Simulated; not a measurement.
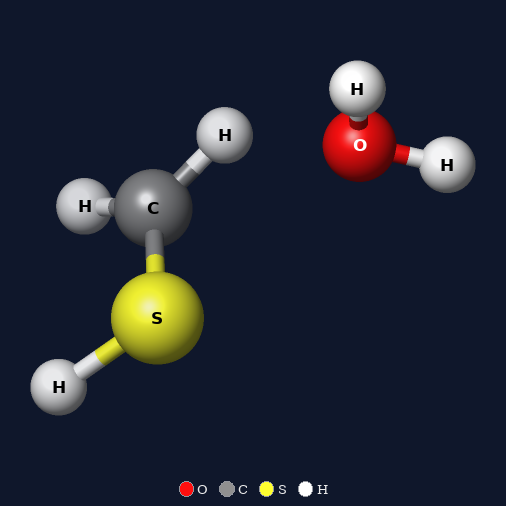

State: charge +1, singlet. The computed structure is the end point of a PBE0-D4/def2-TZVP optimisation. No frequency run is at hand to confirm it as a minimum. Method: RKS r2SCAN-D4/def2-TZVPP.

Question: Give the dispersion correction at this level.

Answer: −2.1 kJ/mol.

Run time: the r2SCAN-D4/def2-TZVPP run behind this (8 atoms in its input) took 2.8 s (wall time) on 2 threads of Arm Neoverse V1. The host was shared, so the time is rough. The program was a development build.
